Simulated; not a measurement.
# GaAs, 64 atoms: a single-point run on a GPU

The task is the ground state of GaAs in a cell of 64 atoms at the typed geometry. How long does it take, and what comes out?

Program: an electronic-structure code early development. Level of theory: run time, single point, PBE, NC. These are calculated values, not measurements.

### Step 1. The cell

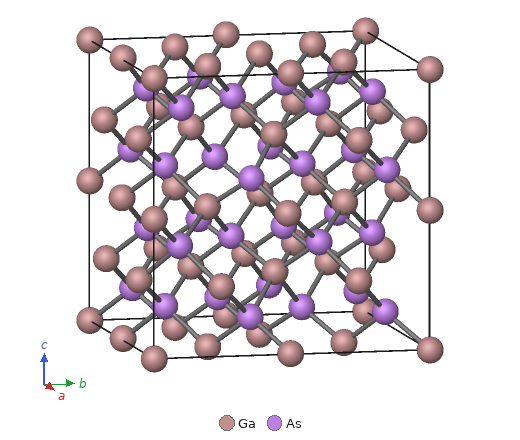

The cell, seen slightly off an axis (gallium pink, arsenic purple).

It holds 32 Ga, 32 As; a = 11.300 Å, b = 11.300 Å, c = 11.300 Å, α = 90.00°, β = 90.00°, γ = 90.00°; 22.55 Å³ an atom; space group P1.

Cell or atoms stand a little off a more symmetric structure (F-43m at a tolerance of 0.3 Å), so results at this geometry aren't those of that ideal crystal.

### Step 2. The run

Input file input.yaml:

```yaml
crystal:
  lattice:
    - [11.3, 0, 0]
    - [0, 11.3, 0]
    - [0, 0, 11.3]
  atoms:
    - { symbol: Ga, position: [-0.00113, 0.00226, -0.001] }
    - { symbol: Ga, position: [-0.00139, 0.24588, 0.24906] }
    - { symbol: Ga, position: [0.25492, 0.00188, 0.25459] }
    - { symbol: Ga, position: [0.2511, 0.25175, 0.00082] }
    - { symbol: As, position: [0.11763, 0.12878, 0.12724] }
    - { symbol: As, position: [0.12721, 0.36752, 0.36728] }
    - { symbol: As, position: [0.37106, 0.12293, 0.37635] }
    - { symbol: As, position: [0.3748, 0.37731, 0.12216] }
    - { symbol: Ga, position: [0.00137, 0.00174, 0.49707] }
    - { symbol: Ga, position: [0.0076, 0.25246, 0.7553] }
    - { symbol: Ga, position: [0.24726, -0.00327, 0.74848] }
    - { symbol: Ga, position: [0.24953, 0.2528, 0.5011] }
    - { symbol: As, position: [0.12302, 0.12077, 0.6227] }
    - { symbol: As, position: [0.1304, 0.37143, 0.87608] }
    - { symbol: As, position: [0.37689, 0.11841, 0.87521] }
    - { symbol: As, position: [0.38078, 0.36609, 0.62358] }
    - { symbol: Ga, position: [-0.00047, 0.49638, 0.0022] }
    - { symbol: Ga, position: [-0.00028, 0.74352, 0.25366] }
    - { symbol: Ga, position: [0.25296, 0.50419, 0.25637] }
    - { symbol: Ga, position: [0.2516, 0.75053, -0.00575] }
    - { symbol: As, position: [0.12772, 0.62229, 0.123] }
    - { symbol: As, position: [0.1194, 0.87072, 0.37265] }
    - { symbol: As, position: [0.3807, 0.61601, 0.36855] }
    - { symbol: As, position: [0.37606, 0.88139, 0.12756] }
    - { symbol: Ga, position: [-0.00841, 0.48886, 0.50158] }
    - { symbol: Ga, position: [-0.00326, 0.74505, 0.75432] }
    - { symbol: Ga, position: [0.25488, 0.5007, 0.75109] }
    - { symbol: Ga, position: [0.25192, 0.75705, 0.50274] }
    - { symbol: As, position: [0.12729, 0.62742, 0.61806] }
    - { symbol: As, position: [0.13067, 0.87923, 0.87734] }
    - { symbol: As, position: [0.36627, 0.6222, 0.87873] }
    - { symbol: As, position: [0.36699, 0.87419, 0.62951] }
    - { symbol: Ga, position: [0.4942, 0.00712, 0.00244] }
    - { symbol: Ga, position: [0.49934, 0.25144, 0.25288] }
    - { symbol: Ga, position: [0.75053, 0.00507, 0.24707] }
    - { symbol: Ga, position: [0.74816, 0.25461, 0.00012] }
    - { symbol: As, position: [0.6211, 0.12919, 0.13148] }
    - { symbol: As, position: [0.62303, 0.36889, 0.3744] }
    - { symbol: As, position: [0.87434, 0.12368, 0.38122] }
    - { symbol: As, position: [0.87046, 0.38058, 0.11939] }
    - { symbol: Ga, position: [0.49652, 0.00279, 0.50499] }
    - { symbol: Ga, position: [0.5038, 0.25153, 0.75063] }
    - { symbol: Ga, position: [0.75067, 0.00255, 0.74922] }
    - { symbol: Ga, position: [0.75123, 0.25253, 0.5] }
    - { symbol: As, position: [0.62838, 0.1275, 0.6339] }
    - { symbol: As, position: [0.62644, 0.37311, 0.87335] }
    - { symbol: As, position: [0.87494, 0.12909, 0.87351] }
    - { symbol: As, position: [0.87671, 0.38313, 0.61365] }
    - { symbol: Ga, position: [0.49503, 0.50108, 0.00176] }
    - { symbol: Ga, position: [0.50106, 0.74809, 0.2529] }
    - { symbol: Ga, position: [0.75125, 0.49769, 0.26075] }
    - { symbol: Ga, position: [0.75157, 0.74755, -0.00044] }
    - { symbol: As, position: [0.624, 0.62472, 0.11293] }
    - { symbol: As, position: [0.62285, 0.87946, 0.36983] }
    - { symbol: As, position: [0.8747, 0.62922, 0.37879] }
    - { symbol: As, position: [0.8816, 0.86747, 0.12344] }
    - { symbol: Ga, position: [0.49849, 0.50276, 0.50483] }
    - { symbol: Ga, position: [0.48813, 0.75482, 0.74359] }
    - { symbol: Ga, position: [0.75302, 0.4934, 0.75078] }
    - { symbol: Ga, position: [0.75529, 0.74934, 0.50085] }
    - { symbol: As, position: [0.62853, 0.62563, 0.62461] }
    - { symbol: As, position: [0.63178, 0.87964, 0.8737] }
    - { symbol: As, position: [0.88715, 0.61993, 0.87905] }
    - { symbol: As, position: [0.87382, 0.87559, 0.62812] }
basis:
  precision: f64
kpoints:
  mp_grid: { grid: [1, 1, 1], shift: [0.5, 0, 0.5] }
hamiltonian:
  xc: pbe
  pseudopotentials: { kind: nc, accuracy: standard }
scf:
  occupations: { method: fixed }
  convergence: { dr2_threshold: "1e-7 eV" }
  n_bands: 494
  eigensolver: { real_solve: false }
```

The run is started by

```
$ dft run input --backend cuda --devices 1 --threads 11 --events-out ev
```

Output is read from the event file ev (JSON lines; wall_s counts from the launch). Shown abridged and rounded, without the events on hardware, phases and memory, routine notices, empty fields, tables of k points and occupations, and bookkeeping fields. The stream was stored slimmed: long arrays are kept only as their count, sum of squares and largest size, and of events that repeat many times not all were kept.

ev, shortened:

```text
{"event":"step_started","wall_s":0.025,"data":{"kind":"scf"}}
{"event":"scf_started","wall_s":0.291,"data":{"index":0,"role":"production"}}
{"event":"scf_iter","wall_s":23.574,"data":{"iter":1,"output_side_evaluated":false,"harris_foulkes_ev":-158972.157856,"e_count_term_ev":0.0,"delta":0.03469,"dr2_ev":13.031209,"dr2_onsite_gated":false,"dr2_pauli_tau_gated":false,"ethr_ev":0.001449,"mixer_reset":false}}
[...]
{"event":"finished","wall_s":134.680,"data":{"n_iterations":10,"converged":true,"free_energy_ev":-158969.561104,"memory":{"peak_rss_gib":2.140991}}}
{"event":"device_alloc_peak","wall_s":134.710,"data":{"alloc_peak_gib":[15.496123]}}
{"event":"step_finished","wall_s":134.710,"data":{"kind":"scf"}}
```

Wall time 2.3 min (1 × NVIDIA GB300 with 11 threads of Arm Neoverse V2 (Grace), shared host); peak host memory 2.1 GiB. Peak allocation on the GPU: 15 GiB.

### Step 3. Derived from the events

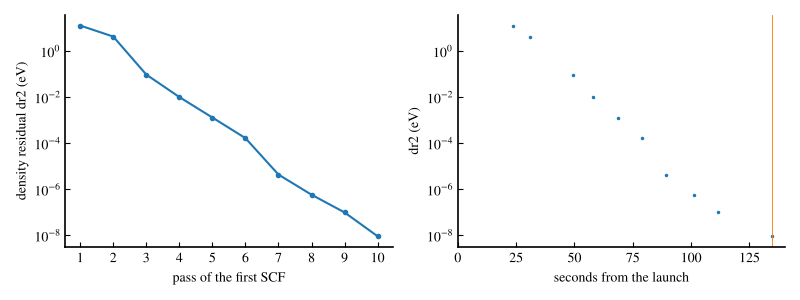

Density residual in the first SCF (left) and of all passes against time (right; orange lines mark finished steps).

The clock, by part of the run:

```
       stage  seconds  share (%)
    start-up     0.29          0
   first SCF      130        100
all after it     0.05          0
```

### Step 4. Results

| quantity | value |
| --- | --- |
| time per pass of the first SCF | 13 s |
| free energy | -158969.5611 eV (-2483.8994 eV/atom) |
| electrons solved for | 896 |
| SCF passes in all | 10 |
| wall time | 2.3 min (1 × NVIDIA GB300 with 11 threads of Arm Neoverse V2 (Grace), shared host) |

In words: The largest share of the engine's clock (100 %) was the first SCF. The k sampling stands for a supercell only 11 Å thick at its thinnest, so the values belong to these settings.
